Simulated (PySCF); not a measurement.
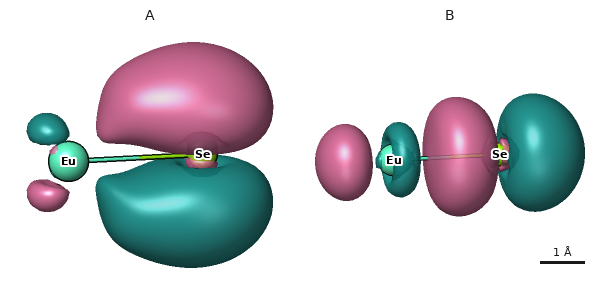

*EuSe (octet). Two frontier β-spin orbitals, each drawn at the value that holds 80 % of its norm (teal and pink are the two phases), in no order; of a degenerate pair one member is drawn.*

Theory: PBE0/x2c-SVPall, spin-free X2C-1e, Gaussian nucleus, at a bond length of 2.544 Å (PySCF 2.14.0).

### Label each orbital by symmetry, say whether it is occupied, and order them by energy.

Orbital B: σ, occupied in this spin, −5.02 eV; mainly on Se (75 %).
Orbital A: π, occupied in this spin, −4.75 eV; mainly on Se (80 %).
